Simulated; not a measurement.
# CoW3: a trial structure relaxed, part 2 of 3

Aim: relax CoW3 from this start, ReO3 type (Pm-3m, No. 221), and see where it ends.

DFT r2SCAN, scalar-relativistic, plane waves, PAW. Earlier steps stand in the parts before.

## 3. A loose first relaxation

Contents of input.yaml:

```yaml
crystal:
  lattice:
    - [4.1861529916, 0.0, 0.0]
    - [0.0, 4.1861529916, 0.0]
    - [0.0, 0.0, 4.1861529916]
  atoms:
    - { symbol: Co, position: [0.0, 0.0, 0.0] }
    - { symbol: W, position: [0.5, 0.0, 0.0] }
    - { symbol: W, position: [0.0, 0.5, 0.0] }
    - { symbol: W, position: [0.0, 0.0, 0.5] }
basis:
  ecutwfc: 500
kpoints:
  mp_grid: { grid: [4, 4, 4] }
hamiltonian:
  xc: r2scan
scf:
  occupations: { method: gaussian, width: 0.1 }
  lower_state_search: "off"
output:
  forces: true
  stress: true
  eigenvalues: true
relax:
  adjacent_minimum: "off"
  f_tol: 0.04
  max_steps: 70
  cell: { stress_tol: 0.4 }
```

The run is started by

```bash
$ dft run input.yaml --threads 1 --pin off --max-ram 2560MiB --backend cpu --events-out ev --progress --plain --runs-dir out
```

Output:

```text
Warning: RAYON_NUM_THREADS=1 ignored (pool sized by the plan → 1); use --threads N
Engine: dft, x86_64-unknown-linux-gnu
Pseudopotentials: kind: paw
Pseudopotential: Co, paw, valence charge 17, recommended cutoff 500 eV (meta_gga), Co.paw
Pseudopotential: W, paw, valence charge 14, recommended cutoff 500 eV (meta_gga), W.paw
Functional definition: r2SCAN
  parameter k0 = 0.174
  parameter k1 = 0.065
  parameter a1 = 4.9479
  exchange = r2scan_x(k0 = k0, k1 = k1, a1 = a1)
  correlation = r2scan_c
Crystal: 4 atoms, lattice volume = 73.358 Å³
Basis set: ecut = 500 eV, 1863 PW (Γ), exchange–correlation on 128×128×128 points (64 copies of the dense FFT grid, shifted against one another)
Bands: 36, of which v1, the nominal top of the filled ones, is band 30 counted from 1 (29 counted from 0)
Symmetry: 48 space group operations
Space group: Pm-3m (ITA 221), of the structure as read, at distance tolerance 4.2e-5 Å
k-points: 10 of 64
Non-local potential: Co, projectors of the file, l = 0: 3, l = 1: 2, l = 2: 3, l = 3: 1
Non-local potential: W, projectors of the file, l = 0: 3, l = 1: 2, l = 2: 2, l = 3: 1
PAW form: soft (Blöchl's): semilocal exchange-correlation on the pseudo side does not see the compensation charge
PAW frozen core: Co, regenerated for the run's functional (the file was generated under x = pbe(κ = 0.804, μ = 0.2195149727645171), c = pbe(β = 0.06672455060314922))
PAW frozen core: W, regenerated for the run's functional (the file was generated under x = pbe(κ = 0.804, μ = 0.2195149727645171), c = pbe(β = 0.06672455060314922))
PAW one-centre angular grid: Co, 590 points (default); XC on 160 Gauss nodes
PAW one-centre angular grid: W, 590 points (default); XC on 160 Gauss nodes
Initial density: superposition of atomic densities (neutral atoms: chi_scale 0, normalization atom), corrected by the library's trained network
Initial wavefunctions: pseudopotential atomic-orbital guess
Functional: x = r2scan, c = r2scan; τ floored in thin density (d = 2e-4 eV/Å³)
SCF iter   1: F=-36310.874343 eV  HF=-36311.104090 eV  |F-HF|=2.30e-1  |Δ(HF+E_count)|=         —  Δρ=3.15e-2  dr2=4.52e-1  dr2_τ=3.60e-1  ethr=1.77e-3  ⟨swp⟩=6.7  Hψ=1412  notcnv=0
preconditioner: auto → LDOS  [metal: Δε(μ)=0.067 eV  Ē_g=5.258 eV  σ=0.100 eV  W_gap=0.35  n_scr=26 (ndim 8)  ℏωp=22.5 eV  f_vac=0.036  D(μ)=5.19/eV (n_scr^D=56)  β→1.0]
SCF iter   2: F=-36310.439048 eV  HF=-36311.313039 eV  |F-HF|=8.74e-1  |Δ(HF+E_count)|=   2.09e-1  Δρ=4.60e-2  dr2=9.00e-1  dr2_τ=1.22e-2  ethr=7.66e-4  ⟨swp⟩=2.1  Hψ=832  notcnv=0  defer=9
SCF iter   3: F=-36311.216057 eV  HF=-36311.216474 eV  |F-HF|=4.17e-4  |Δ(HF+E_count)|=   9.66e-2  Δρ=3.22e-3  dr2=3.64e-3  dr2_τ=1.77e-3  ethr=7.66e-4  ⟨swp⟩=2.0  Hψ=564  notcnv=0  defer=9
SCF iter   4: F=-36311.215763 eV  HF=-36311.217792 eV  |F-HF|=2.03e-3  |Δ(HF+E_count)|=   1.32e-3  Δρ=2.32e-3  dr2=2.48e-3  dr2_τ=2.06e-4  ethr=6.17e-6  ⟨swp⟩=2.0  Hψ=768  notcnv=0  defer=7
SCF iter   5: F=-36311.217459 eV  HF=-36311.217736 eV  |F-HF|=2.77e-4  |Δ(HF+E_count)|=   5.63e-5  Δρ=7.61e-4  dr2=3.23e-4  dr2_τ=2.11e-5  ethr=4.21e-6  ⟨swp⟩=1.7  Hψ=401  notcnv=0  defer=7
SCF iter   6: F=-36311.217712 eV  HF=-36311.217725 eV  |F-HF|=1.28e-5  |Δ(HF+E_count)|=   1.06e-5  Δρ=1.96e-4  dr2=1.98e-5  dr2_τ=4.25e-7  ethr=5.48e-7  ⟨swp⟩=2.0  Hψ=459  notcnv=0  defer=7
SCF iter   7: F=-36311.217729 eV  HF=-36311.217738 eV  |F-HF|=8.17e-6  |Δ(HF+E_count)|=   1.26e-5  Δρ=1.32e-4  dr2=8.62e-6  dr2_τ=2.13e-7  ethr=3.36e-8  ⟨swp⟩=1.8  Hψ=419  notcnv=0  defer=7
SCF iter   8: F=-36311.217737 eV  HF=-36311.217737 eV  |F-HF|=1.68e-8  |Δ(HF+E_count)|=   6.96e-7  Δρ=7.15e-6  dr2=3.36e-8  dr2_τ=1.81e-8  ethr=1.69e-10  ⟨swp⟩=8.3  Hψ=1824  notcnv=0
SCF 1 converged in 8 iterations: F = -36311.217737 eV  dr2 = 3.36e-8
relax step   1: F+E_penalty+E_count = -36311.21773697 eV  Δ(F+E_penalty+E_count) = +0.000e0 eV  max|allowed force component| = 1.114e-29 eV/Å  Δτ_max = 0.0000 Å  P = +41.888 GPa  Ω = 73.358 Å³  (8 SCF iters, dr2 threshold 1.00e-7 eV, accepted)
Crystal: 4 atoms, lattice volume = 84.618 Å³
Basis set: ecut = 500 eV, 2109 PW (Γ), exchange–correlation on 128×128×128 points (64 copies of the dense FFT grid, shifted against one another)
Initial density: handed on by an earlier stage of this run
Initial wavefunctions: those handed on with the density
SCF iter   1: F=-36309.965156 eV  HF=-36311.200603 eV  |F-HF|=1.24e0  |Δ(HF+E_count)|=         —  Δρ=6.49e-2  dr2=3.57e0  dr2_τ=2.33e0  ethr=3.10e-3  ⟨swp⟩=6.5  Hψ=1601  notcnv=0
preconditioner: auto → LDOS  [metal: Δε(μ)=0.090 eV  Ē_g=4.313 eV  σ=0.100 eV  W_gap=0.48  n_scr=26 (ndim 8)  ℏωp=21.0 eV  f_vac=0.052  D(μ)=4.94/eV (n_scr^D=56)  β→1.0]
SCF iter   2: F=-36312.732358 eV  HF=-36312.689023 eV  |F-HF|=4.33e-2  |Δ(HF+E_count)|=    1.49e0  Δρ=8.14e-3  dr2=2.19e-2  dr2_τ=8.57e-2  ethr=3.10e-3  ⟨swp⟩=2.5  Hψ=678  notcnv=0  defer=8
SCF iter   3: F=-36312.571778 eV  HF=-36312.752997 eV  |F-HF|=1.81e-1  |Δ(HF+E_count)|=   6.40e-2  Δρ=1.80e-2  dr2=1.98e-1  dr2_τ=3.62e-3  ethr=3.71e-5  ⟨swp⟩=2.1  Hψ=744  notcnv=0  defer=8
SCF iter   4: F=-36312.717381 eV  HF=-36312.743753 eV  |F-HF|=2.64e-2  |Δ(HF+E_count)|=   9.24e-3  Δρ=7.87e-3  dr2=2.92e-2  dr2_τ=3.27e-4  ethr=3.71e-5  ⟨swp⟩=2.4  Hψ=743  notcnv=0  defer=8
SCF iter   5: F=-36312.737851 eV  HF=-36312.740333 eV  |F-HF|=2.48e-3  |Δ(HF+E_count)|=   3.42e-3  Δρ=2.35e-3  dr2=3.01e-3  dr2_τ=1.57e-4  ethr=3.71e-5  ⟨swp⟩=2.0  Hψ=517  notcnv=0  defer=8
SCF iter   6: F=-36312.739558 eV  HF=-36312.740188 eV  |F-HF|=6.30e-4  |Δ(HF+E_count)|=   1.45e-4  Δρ=1.07e-3  dr2=7.20e-4  dr2_τ=1.01e-5  ethr=5.11e-6  ⟨swp⟩=1.4  Hψ=397  notcnv=0  defer=8
SCF iter   7: F=-36312.740112 eV  HF=-36312.740151 eV  |F-HF|=3.95e-5  |Δ(HF+E_count)|=   3.71e-5  Δρ=2.78e-4  dr2=5.01e-5  dr2_τ=2.48e-7  ethr=1.22e-6  ⟨swp⟩=2.0  Hψ=456  notcnv=0  defer=8
SCF iter   8: F=-36312.740144 eV  HF=-36312.740144 eV  |F-HF|=4.76e-7  |Δ(HF+E_count)|=   6.97e-6  Δρ=3.40e-5  dr2=7.47e-7  dr2_τ=2.54e-7  ethr=8.49e-8  ⟨swp⟩=1.7  Hψ=409  notcnv=0  defer=8
SCF iter   9: F=-36312.740144 eV  HF=-36312.740144 eV  |F-HF|=1.24e-8  |Δ(HF+E_count)|=   1.39e-9  Δρ=1.18e-5  dr2=6.97e-8  dr2_τ=4.18e-9  ethr=6.78e-10  ⟨swp⟩=9.1  Hψ=1637  notcnv=0
SCF 2 converged in 9 iterations: F = -36312.740144 eV  dr2 = 6.97e-8
relax step   2: F+E_penalty+E_count = -36312.74014420 eV  Δ(F+E_penalty+E_count) = -1.522e0 eV  max|allowed force component| = 2.735e-29 eV/Å  Δτ_max = 0.0000 Å  P = +5.859 GPa  Ω = 84.618 Å³  energy of the carried Pulay correction = -5.472e-3 eV  (9 SCF iters, dr2 threshold 4.00e-7 eV, accepted)
Crystal: 4 atoms, lattice volume = 86.781 Å³
Basis set: ecut = 500 eV, 2205 PW (Γ), exchange–correlation on 128×128×128 points (64 copies of the dense FFT grid, shifted against one another)
iter 1 solved again at ethr=1.37e-4 eV; its pass at ethr=3.10e-3 eV (dr2=8.06e-2 eV) is discarded
SCF iter   1: F=-36312.727831 eV  HF=-36312.735481 eV  |F-HF|=7.65e-3  |Δ(HF+E_count)|=         —  Δρ=9.51e-3  dr2=7.77e-2  dr2_τ=6.53e-2  ethr=1.37e-4  ⟨swp⟩=1.0  Hψ=1724  notcnv=0
preconditioner: auto → LDOS  [metal: Δε(μ)=0.022 eV  Ē_g=4.376 eV  σ=0.100 eV  W_gap=0.12  n_scr=26 (ndim 8)  ℏωp=20.7 eV  f_vac=0.045  D(μ)=7.75/eV (n_scr^D=92)  β→1.0]
SCF iter   2: F=-36312.778682 eV  HF=-36312.788113 eV  |F-HF|=9.43e-3  |Δ(HF+E_count)|=   5.26e-2  Δρ=3.46e-3  dr2=1.26e-2  dr2_τ=1.94e-3  ethr=1.32e-4  ⟨swp⟩=1.9  Hψ=431  notcnv=0
SCF iter   3: F=-36312.787515 eV  HF=-36312.787980 eV  |F-HF|=4.65e-4  |Δ(HF+E_count)|=   1.33e-4  Δρ=8.41e-4  dr2=3.97e-4  dr2_τ=6.11e-5  ethr=2.14e-5  ⟨swp⟩=1.8  Hψ=441  notcnv=0
SCF iter   4: F=-36312.784368 eV  HF=-36312.788264 eV  |F-HF|=3.90e-3  |Δ(HF+E_count)|=   2.83e-4  Δρ=2.59e-3  dr2=4.12e-3  dr2_τ=4.97e-5  ethr=6.73e-7  ⟨swp⟩=2.7  Hψ=660  notcnv=0
SCF iter   5: F=-36312.787949 eV  HF=-36312.787955 eV  |F-HF|=5.76e-6  |Δ(HF+E_count)|=   3.09e-4  Δρ=1.76e-4  dr2=2.19e-5  dr2_τ=1.69e-6  ethr=6.73e-7  ⟨swp⟩=2.0  Hψ=649  notcnv=0
SCF iter   6: F=-36312.787956 eV  HF=-36312.787956 eV  |F-HF|=1.03e-7  |Δ(HF+E_count)|=   8.41e-7  Δρ=3.95e-5  dr2=3.04e-6  dr2_τ=3.36e-7  ethr=3.70e-8  ⟨swp⟩=2.0  Hψ=656  notcnv=0
SCF iter   7: F=-36312.787957 eV  HF=-36312.787957 eV  |F-HF|=6.35e-8  |Δ(HF+E_count)|=   8.41e-7  Δρ=1.45e-5  dr2=2.70e-7  dr2_τ=1.92e-8  ethr=6.78e-10  ⟨swp⟩=5.4  Hψ=1729  notcnv=0
SCF 3 converged in 7 iterations: F = -36312.787957 eV  dr2 = 2.70e-7
relax step   3: F+E_penalty+E_count = -36312.78795664 eV  Δ(F+E_penalty+E_count) = -4.781e-2 eV  max|allowed force component| = 3.860e-30 eV/Å  Δτ_max = 0.0000 Å  P = +1.465 GPa  Ω = 86.781 Å³  energy of the carried Pulay correction = -6.436e-3 eV  (7 SCF iters, dr2 threshold 4.00e-7 eV, accepted)
Crystal: 4 atoms, lattice volume = 87.528 Å³
iter 1 solved again at ethr=1.32e-5 eV; its pass at ethr=3.10e-3 eV (dr2=7.77e-3 eV) is discarded
SCF iter   1: F=-36312.784280 eV  HF=-36312.785213 eV  |F-HF|=9.32e-4  |Δ(HF+E_count)|=         —  Δρ=3.18e-3  dr2=8.71e-3  dr2_τ=7.39e-3  ethr=1.32e-5  ⟨swp⟩=2.0  Hψ=1709  notcnv=0
preconditioner: auto → LDOS  [metal: Δε(μ)=0.018 eV  Ē_g=4.367 eV  σ=0.100 eV  W_gap=0.10  n_scr=26 (ndim 8)  ℏωp=20.6 eV  f_vac=0.046  D(μ)=8.07/eV (n_scr^D=92)  β→1.0]
SCF iter   2: F=-36312.790445 eV  HF=-36312.791194 eV  |F-HF|=7.48e-4  |Δ(HF+E_count)|=   5.98e-3  Δρ=9.42e-4  dr2=1.10e-3  dr2_τ=2.01e-4  ethr=1.32e-5  ⟨swp⟩=2.4  Hψ=560  notcnv=0
SCF iter   3: F=-36312.790282 eV  HF=-36312.791291 eV  |F-HF|=1.01e-3  |Δ(HF+E_count)|=   9.74e-5  Δρ=1.32e-3  dr2=1.01e-3  dr2_τ=2.06e-5  ethr=1.86e-6  ⟨swp⟩=2.2  Hψ=569  notcnv=0
SCF iter   4: F=-36312.791063 eV  HF=-36312.791221 eV  |F-HF|=1.58e-4  |Δ(HF+E_count)|=   7.05e-5  Δρ=5.89e-4  dr2=1.99e-4  dr2_τ=2.79e-6  ethr=1.71e-6  ⟨swp⟩=2.0  Hψ=474  notcnv=0
SCF iter   5: F=-36312.791146 eV  HF=-36312.791205 eV  |F-HF|=5.97e-5  |Δ(HF+E_count)|=   1.53e-5  Δρ=3.21e-4  dr2=6.75e-5  dr2_τ=2.21e-6  ethr=3.38e-7  ⟨swp⟩=1.1  Hψ=363  notcnv=0
SCF iter   6: F=-36312.791200 eV  HF=-36312.791201 eV  |F-HF|=1.16e-6  |Δ(HF+E_count)|=   4.05e-6  Δρ=4.43e-5  dr2=1.23e-6  dr2_τ=1.18e-7  ethr=1.14e-7  ⟨swp⟩=1.3  Hψ=363  notcnv=0
SCF iter   7: F=-36312.791201 eV  HF=-36312.791201 eV  |F-HF|=9.71e-8  |Δ(HF+E_count)|=   8.96e-8  Δρ=1.34e-5  dr2=1.25e-7  dr2_τ=1.08e-9  ethr=6.78e-10  ⟨swp⟩=6.4  Hψ=1604  notcnv=0
SCF 4 converged in 7 iterations: F = -36312.791201 eV  dr2 = 1.25e-7
relax step   4: F+E_penalty+E_count = -36312.79120133 eV  Δ(F+E_penalty+E_count) = -3.245e-3 eV  max|allowed force component| = 2.582e-30 eV/Å  Δτ_max = 0.0000 Å  P = +0.078 GPa  Ω = 87.528 Å³  energy of the carried Pulay correction = -6.763e-3 eV  (7 SCF iters, dr2 threshold 4.00e-7 eV, accepted)
Basis set: ecut = 500 eV, 2205 PW (Γ), exchange–correlation on 144×144×144 points (64 copies of the dense FFT grid, shifted against one another)
Initial wavefunctions: pseudopotential atomic-orbital guess (no wavefunctions were taken with the density)
iter 1 solved again at ethr=1.80e-7 eV; its pass at ethr=3.10e-3 eV (dr2=1.06e-4 eV) is discarded
SCF iter   1: F=-36312.799620 eV  HF=-36312.799337 eV  |F-HF|=2.82e-4  |Δ(HF+E_count)|=         —  Δρ=5.90e-4  dr2=3.55e-5  dr2_τ=3.35e-4  ethr=1.80e-7  ⟨swp⟩=4.0  Hψ=2491  notcnv=0
preconditioner: auto → LDOS  [metal: Δε(μ)=0.013 eV  Ē_g=4.376 eV  σ=0.100 eV  W_gap=0.07  n_scr=26 (ndim 8)  ℏωp=20.6 eV  f_vac=0.046  D(μ)=8.20/eV (n_scr^D=92)  β→1.0]
SCF iter   2: F=-36312.798527 eV  HF=-36312.799729 eV  |F-HF|=1.20e-3  |Δ(HF+E_count)|=   3.91e-4  Δρ=1.38e-3  dr2=1.26e-3  dr2_τ=1.44e-5  ethr=6.02e-8  ⟨swp⟩=2.4  Hψ=711  notcnv=0  recentre
SCF iter   3: F=-36312.799142 eV  HF=-36312.799667 eV  |F-HF|=5.26e-4  |Δ(HF+E_count)|=   6.12e-5  Δρ=9.07e-4  dr2=5.84e-4  dr2_τ=9.09e-6  ethr=6.02e-8  ⟨swp⟩=2.0  Hψ=623  notcnv=0
SCF iter   4: F=-36312.799488 eV  HF=-36312.799640 eV  |F-HF|=1.52e-4  |Δ(HF+E_count)|=   2.76e-5  Δρ=5.07e-4  dr2=1.56e-4  dr2_τ=3.45e-6  ethr=6.02e-8  ⟨swp⟩=2.0  Hψ=521  notcnv=0
SCF iter   5: F=-36312.799634 eV  HF=-36312.799633 eV  |F-HF|=2.31e-7  |Δ(HF+E_count)|=   6.25e-6  Δρ=2.27e-5  dr2=1.65e-7  dr2_τ=5.25e-8  ethr=6.02e-8  ⟨swp⟩=2.0  Hψ=491  notcnv=0
SCF iter   6: F=-36312.799629 eV  HF=-36312.799629 eV  |F-HF|=1.30e-8  |Δ(HF+E_count)|=   4.35e-6  Δρ=4.96e-6  dr2=1.01e-8  dr2_τ=2.03e-9  ethr=2.80e-10  ⟨swp⟩=2.0  Hψ=657  notcnv=0
SCF iter   7: F=-36312.799629 eV  HF=-36312.799629 eV  |F-HF|=5.09e-11  |Δ(HF+E_count)|=   1.40e-8  Δρ=1.85e-6  dr2=1.82e-9  dr2_τ=2.08e-10  ethr=4.34e-12  ⟨swp⟩=5.6  Hψ=1483  notcnv=0
SCF 5 converged in 7 iterations: F = -36312.799629 eV  dr2 = 1.82e-9
relax step   5: F+E_penalty+E_count = -36312.79962913 eV  Δ(F+E_penalty+E_count) = -8.428e-3 eV  max|allowed force component| = 1.035e-29 eV/Å  Δτ_max = 0.0000 Å  P = +0.109 GPa  Ω = 87.528 Å³  stress off target by 1.09e-1 GPa  SCF on the basis re-selected at this cell (its energy is not comparable with the rows above)  (7 SCF iters)
basis re-selected at this cell: Δ(F+E_penalty+E_count) = -8.428e-3 eV, ΔP = +0.031 GPa vs the last step (what re-selecting the basis moved, of the pressure what is left beyond the Pulay correction that the steps carried, after the strain that the cell walked since its last selection, with what the two solves' SCF thresholds leave and, on support functions, any second-order correction that the steps lacked; it is no measure of the basis error at this ecutwfc). The dense FFT grid was sized anew with the basis: this SCF ran on 36×36×36 points, the steps before it on 32×32×32, so part of this shift can come from that change (see relax.cell in the input reference). This SCF's stress stands 1.09e-1 GPa from its target on what of the cell is left free (relax.cell.stress_tol is 4.00e-1 GPa) and its largest allowed force component is 1.03e-29 eV/Å (relax.f_tol is 4.00e-2 eV/Å): within both
SCF converged after 7 iterations
Free energy (F): -36312.799629 eV
Harris-Foulkes:  -36312.799629 eV  (|F-HF|=5.09e-11)
Internal energy: -36312.758636 eV  (E = F + TS)
E sigma→0 (E₀):  -36312.779132 eV
Entropy (-TS):   -0.040993 eV (-10.248 meV/atom)
Fermi energy:    13.167012 eV
--- Per-component energies (eV) ---
  E_band       = -1057.196132
  E_kinetic    = 1804.425245
  E_local      = -8547.179646  (includes V_loc(G=0)·N_el)
  E_nonlocal   = 462.971181
  E_hartree    = 3540.612571
  E_xc         = -897.351608
  E_vxc        = -1000.251394  (∫ρ·V_xc dr)
  E_paw        = -27306.163091  (= ΣΔE_a)
  E_vpaw       = -913.832918  (= ΣTr[D̂ρ^β])
  E_aug_tail   = -0.000107  (compensation charges beyond the density's cutoff)
  E_vtau       = 55.450668  (kinetic-family band-sum trace: ∫τ·v_τ [+ j·A + Jᵃ·Aᵃ] dr)
  E_ewald      = -5368.014128
  E_core_change = -2.059053  (= ΣΔE_core)
  E_smearing   = -0.040993  (= −TS)
  E_closure    = 0.000000  (closes the sum)
  Σ components = -36312.799629   (vs F -36312.799629, Δ=0.00e0)
--- Forces (eV/Å), atoms counted from 1 ---
  atom   1  Co     0.00000000     0.00000000     0.00000000
  atom   2  W      0.00000000     0.00000000    -0.00000000
  atom   3  W     -0.00000000    -0.00000000     0.00000000
  atom   4  W     -0.00000000    -0.00000000    -0.00000000
  max |Σ_I F_I| component: 1.33e-29 eV/Å
--- Stress (GPa, compression-positive) ---
        0.109444       0.000000      -0.000000
        0.000000       0.109444      -0.000000
       -0.000000      -0.000000       0.109444
  P = ⅓ Tr σ = 0.1094 GPa (1.094 kbar)
--- Band table (eV; the first three rows and the last of 10) ---
  k-point 0: bands = ["-86.8832", "-63.1218", "-63.0905", "-63.0905", "-48.7812", "-48.7812", "-48.7812", "-26.8481", "-26.8481", "-26.8481", "-26.6244", "-26.6244", "-26.6244", "-26.5396", "-26.5396", "-26.5396", "4.7546", "7.2691", "7.2691", "7.2691", "7.5818", "7.5818", "9.0960", "10.5017", "10.5017", "13.4269", "13.4269", "13.4269", "14.5212", "14.5212", "14.5212", "14.8315", "14.8315", "14.8315", "16.1314", "16.5109"]
  k-point 1: bands = ["-86.8830", "-63.1185", "-63.0961", "-63.0905", "-48.7812", "-48.7812", "-48.7713", "-26.8326", "-26.8256", "-26.8256", "-26.6331", "-26.6331", "-26.6261", "-26.6001", "-26.5553", "-26.5553", "5.3157", "7.3176", "7.6140", "7.6870", "7.6870", "8.0163", "9.5713", "10.3987", "11.0484", "12.7455", "12.7455", "13.1712", "13.3567", "13.3567", "13.4652", "14.2635", "14.9042", "14.9042", "15.2886", "15.4786"]
  k-point 2: bands = ["-86.8829", "-63.1113", "-63.1055", "-63.0905", "-48.7812", "-48.7812", "-48.7615", "-26.8030", "-26.7968", "-26.7968", "-26.6744", "-26.6500", "-26.6500", "-26.6278", "-26.5692", "-26.5692", "5.9315", "7.3677", "7.6431", "8.2826", "8.2826", "9.1552", "9.5003", "10.5312", "11.5087", "11.5087", "11.9554", "11.9979", "13.1931", "13.1931", "13.4526", "13.5409", "13.9769", "13.9899", "14.8434", "14.8434"]
  k-point 9: bands = ["-86.8823", "-63.1055", "-63.1055", "-63.1055", "-48.7615", "-48.7615", "-48.7615", "-27.0656", "-26.7856", "-26.7856", "-26.7856", "-26.6673", "-26.6673", "-26.5180", "-26.5180", "-26.5180", "8.2375", "8.2375", "8.2375", "9.4708", "9.4708", "9.4708", "10.0092", "10.0092", "10.4646", "11.6611", "12.0940", "12.0940", "12.0940", "13.1363", "13.1363", "13.1363", "14.7892", "14.7892", "14.7892", "14.8434"]
--- Relaxed structure (4 steps of the walk, 4 accepted, 1 SCFs on fresh bases) ---
  F+E_penalty+E_count = -36312.79962913 eV   max|allowed force component| = 1.035e-29 eV/Å   (the final SCF, on the basis selected at the relaxed cell)
  cell:  # Å, volume = 87.5276 Å³
    - [4.439986136030023, 7.944461020597351e-34, 1.0271626370065259e-33]
    - [1.0512367613113664e-33, 4.439986136030023, 0.0]
    - [2.0543252740130515e-33, 0.0, 4.439986136030023]
  atoms:
    - { symbol: Co, position: [-6.589566638761297e-37, 1.4976287816811388e-37, 1.7971545379367854e-37] }
    - { symbol: W, position: [0.5, -2.126632869870169e-36, -5.990515126800861e-38] }
    - { symbol: W, position: [-1.2580081765690165e-36, 0.5, -5.990515126368775e-38] }
    - { symbol: W, position: [1.2580081765337574e-36, 1.2280556009091544e-36, 0.5] }
```

Run time: 35 s. Hardware: 1 thread of Intel Xeon Platinum 8259CL at 2.50GHz (Skylake/Cascade Lake), shared host; peak memory 0.63 GiB.

Step by step:

| step | E - E(step 1) (eV/cell) | largest force component (eV/Å) | pressure (GPa) | volume (Å³) |
| --- | --- | --- | --- | --- |
| 1 | 0.0000 | 0.0000 | 41.89 | 73.36 |
| 2 | -1.5224 | 0.0000 | 5.86 | 84.62 |
| 3 | -1.5702 | 0.0000 | 1.47 | 86.78 |
| 4 | -1.5735 | 0.0000 | 0.08 | 87.53 |
| 5 | -1.5819 | 0.0000 | 0.11 | 87.53 |

Step 1 is the start. Step 5 repeats the geometry before it on a plane-wave basis chosen anew for that cell, so its energy need not be comparable with the rows above.

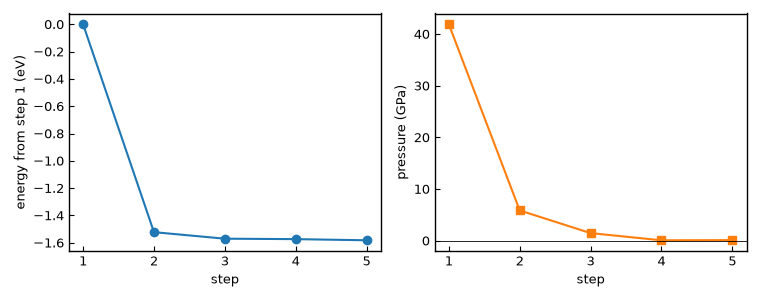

Energy and pressure along the relaxation.

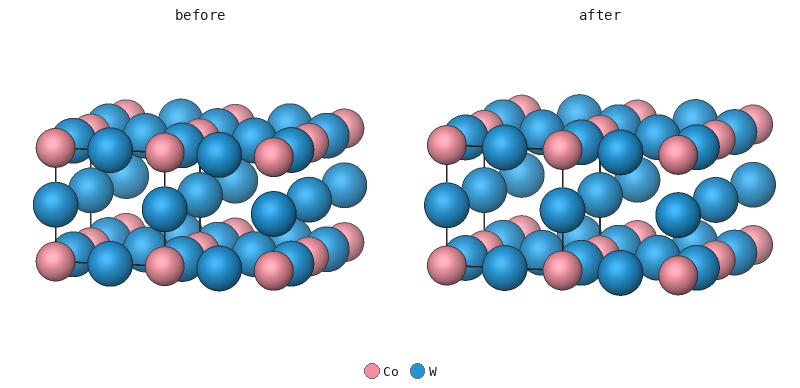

The structure before (left) and after (right) the relaxation, drawn at the same scale.

|  | before | after | change |
| --- | --- | --- | --- |
| a (Å) | 4.186 | 4.440 | +6.1 % |
| b (Å) | 4.186 | 4.440 | +6.1 % |
| c (Å) | 4.186 | 4.440 | +6.1 % |
| volume (Å³/atom) | 18.34 | 21.88 | +19.3 % |
| shortest distance (Å) | 2.093 | 2.220 | +6.1 % |
| space group (0.01 Å) | Pm-3m | Pm-3m | same |

The run keeps the 48 symmetry operations of the start, so it could not have lowered the symmetry.

(Part 2 of 3 ends here.)
